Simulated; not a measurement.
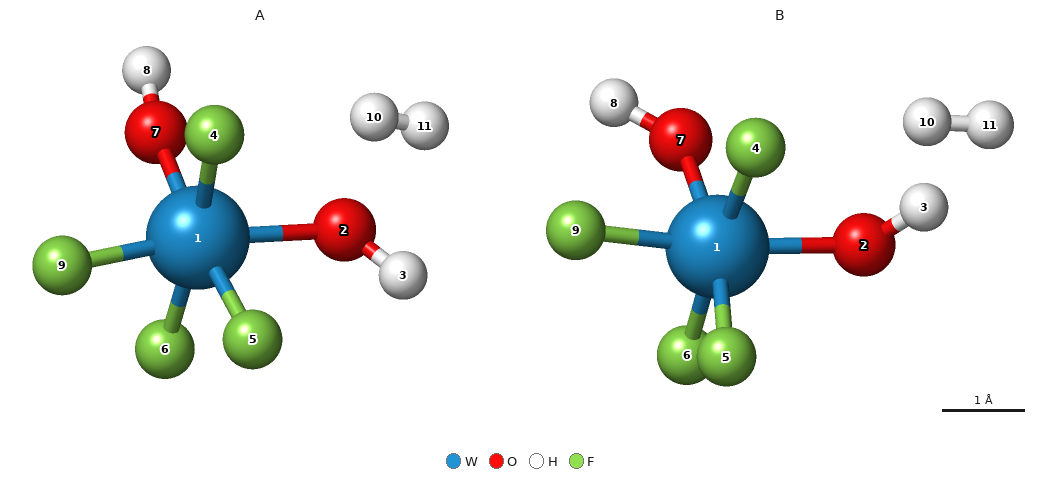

Two geometries of WH₄O₂F₄, drawn at one scale. One is the start of a relaxation, the other its converged end. A ball-and-stick model, seen at a tilt.

Theory: RKS LDA/def2-SVP. Settings: no spin polarisation; force threshold 0.03 eV/Å; at most 50 steps.

> Which one is relaxed?

Structure B is the relaxed one. The run was meant to prepare an end point of a later path (reaction) calculation, from a guessed geometry; whether the relaxed structure still is that end point isn't judged here. The energy falls by 0.281 eV in 23 accepted moves (25 points after the start). Largest force component: 2 eV/Å at the start, 0.026 eV/Å at the end. The line search rejected the trial steps at points 18, 24 of the run, counted from 0. The forces were under the threshold at step 23 (counted from 0), but the run went on from there. The atom that moves furthest after the best rigid fit is H3 (0.87 Å). Largest moves by element: H 0.87 Å, F 0.61 Å, O 0.21 Å, W 0.15 Å. Among the contacts that change: W1–H10 2.931 → 3.318 Å, W1–O2 1.907 → 1.847 Å, H10–H11 0.728 → 0.789 Å, W1–O7 1.830 → 1.859 Å. Bond angles that change, for instance: W1–O7–H8 169.9° → 135.5°, O7–W1–F9 97.8° → 85.4°, O2–W1–F5 83.9° → 95.5°. The run took 28 s on 4 threads of Arm Neoverse V2 (shared host), peak memory 0.19 GiB.
